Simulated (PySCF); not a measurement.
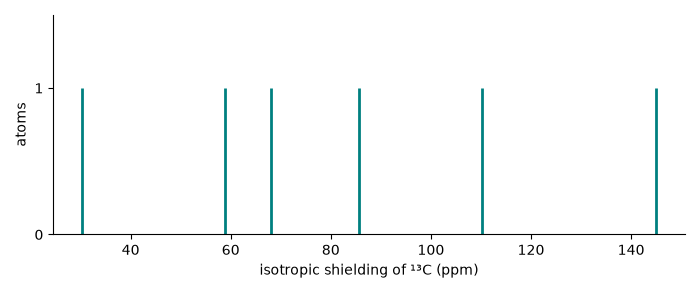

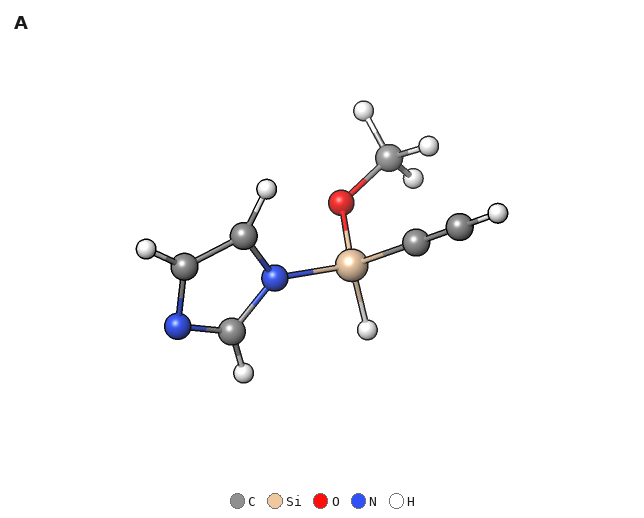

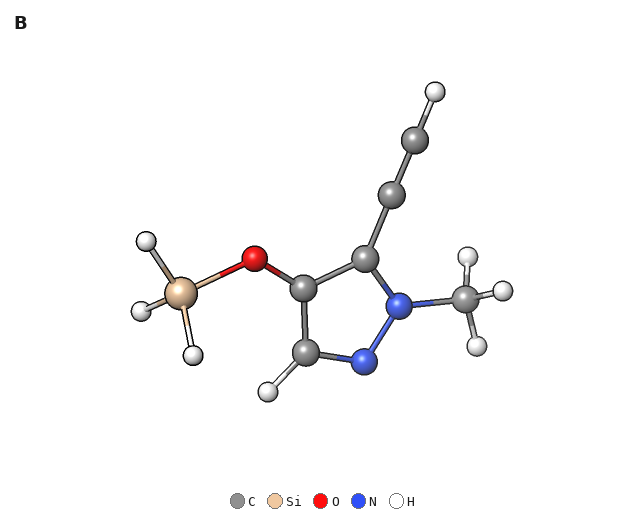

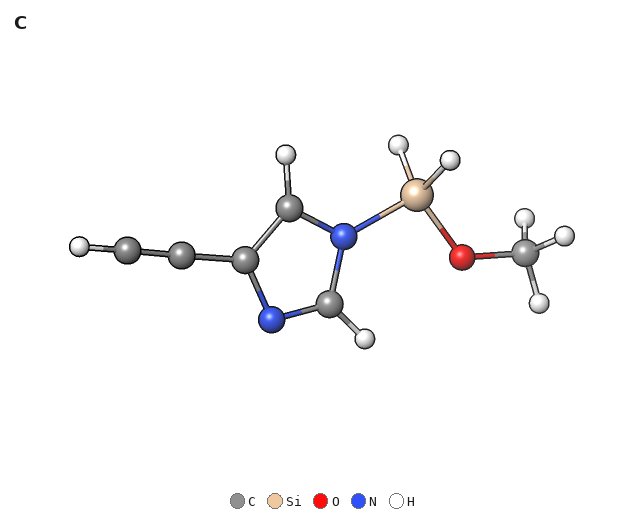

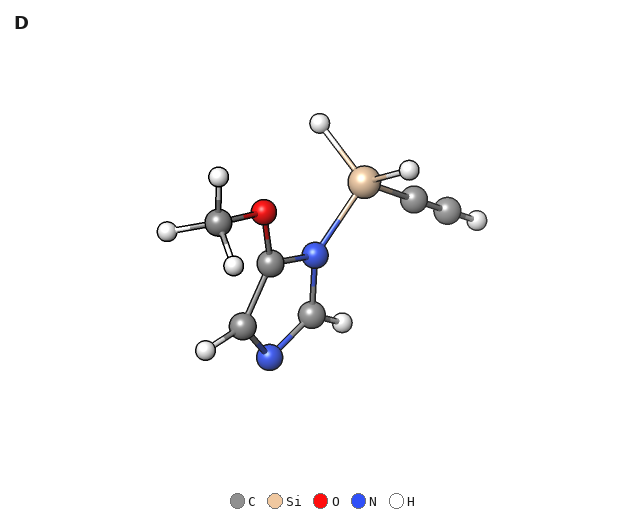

The sticks are computed shieldings of one of the molecules, for one fixed geometry (PBE0-D3(BJ)/def2-SVP) with near-equal lines merged to their mean. Low shielding means a high chemical shift. Method: GIAO PBE0/pcSseg-1 NMR shielding, non-relativistic, gas phase (PySCF 2.14.0).

Question: Match the spectrum to a structure.

Answer: B, `C#Cc1c(O[SiH3])cnn1C`. Its 6 C atoms give lines at 30.3, 58.8, 68.1, 85.5, 110.3, 144.9 ppm.

Run times: 4 timed runs behind this (PBE0/pcSseg-1 NMR shielding; inputs of 18 atoms) took 69 to 88 s of wall time each, on one thread of Intel Xeon at 2.7 GHz. The hosts were shared, so the times are rough.
